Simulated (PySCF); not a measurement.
| atom | x (Å) | y (Å) | z (Å) |
| --- | --- | --- | --- |
| N | 3.3228 | 1.9001 | -0.2077 |
| C | 2.2894 | 1.4518 | -0.0174 |
| C | 1.0034 | 0.8261 | 0.2394 |
| C | 1.2020 | -0.6968 | 0.3159 |
| Si | -0.4948 | -1.5334 | 0.5473 |
| C | -1.6097 | -0.5169 | -0.6123 |
| C | -1.2416 | 0.9652 | -0.5159 |
| O | 0.1157 | 1.2275 | -0.7839 |
| H | 0.6389 | 1.2007 | 1.2150 |
| H | 1.6705 | -1.0260 | -0.6133 |
| H | 1.8954 | -0.9218 | 1.1262 |
| H | -0.4374 | -2.9440 | 0.1679 |
| H | -0.9292 | -1.3545 | 1.9399 |
| H | -2.6677 | -0.6277 | -0.3786 |
| H | -1.4726 | -0.8378 | -1.6457 |
| H | -1.7842 | 1.5468 | -1.2671 |
| H | -1.5078 | 1.3528 | 0.4803 |

Geometry: GFN2-xTB.

All numbers below come from PBE0/pcSseg-1, SCF density, gas phase, non-relativistic (PySCF).

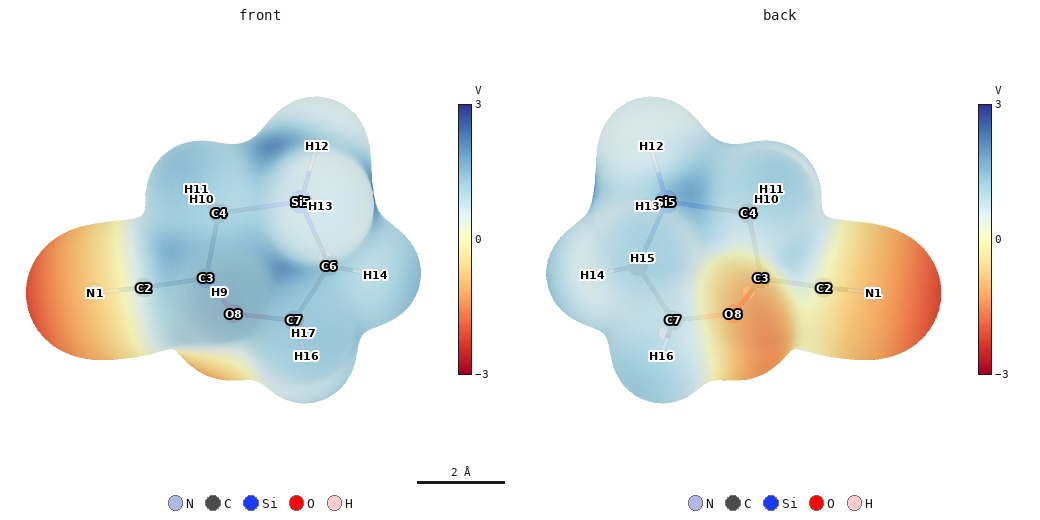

C₅H₉NOSi. The electrostatic potential painted on the density surface at 0.004 e/bohr³, seen from the front and from behind; red is negative and blue positive.

Q: Where is the surface potential most negative and most positive?

A: The most negative region (about −2.1 V) lies over N1, the most positive (about +2.1 V) over Si5. N1 is a likely acceptor of a hydrogen bond.

Timing: the PBE0/pcSseg-1 NMR shielding run behind this (17 atoms in its input) needed 67 s of wall time on one thread of Arm Neoverse N1, with a peak memory of 0.84 GiB. The host was shared, so the time is rough.
